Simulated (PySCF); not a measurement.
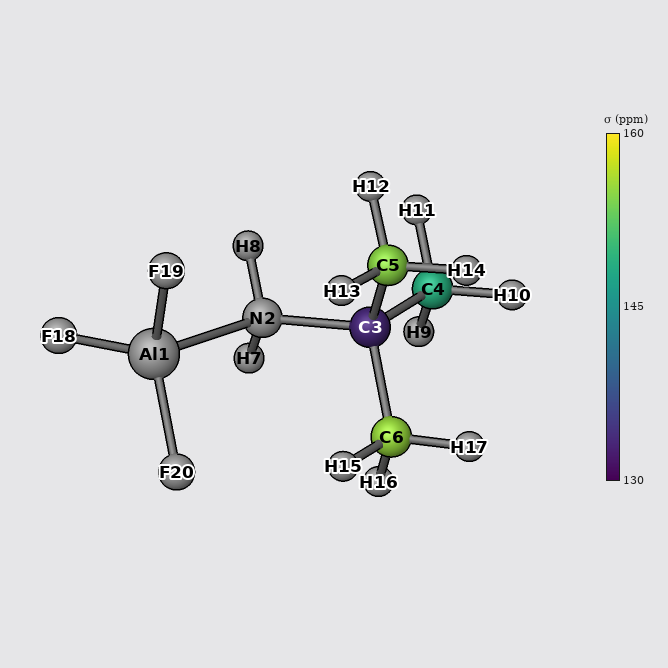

Atoms are coloured by their isotropic NMR shieldings (C only, the others grey). Computed geometry: PBE0-D3(BJ)/def2-SVP optimisation. No frequency run is at hand to confirm it as a minimum. Properties computed with GIAO PBE0/pcSseg-1 (pcSseg-2 on Al) NMR shielding, non-relativistic, gas phase (PySCF 2.14.0).

> Which C atom is the most shielded (lowest chemical shift)?

C6 (155.3 ppm).

> Which C atom is the least shielded (highest chemical shift)?

C3 (133.4 ppm).

> How wide is the range of C shifts?

21.9 ppm.

List the isotropic NMR shieldings of the C atoms.

```csv
atom,σ (ppm)
C3,133.4
C4,149.0
C5,154.7
C6,155.3
```

The PBE0/pcSseg-1 Al:pcSseg-2 NMR shielding run behind this (20 atoms in its input) took 39 s (wall time) on 2 threads of AMD EPYC 7B13, with a peak memory of 2 GiB. The host was shared with other jobs.
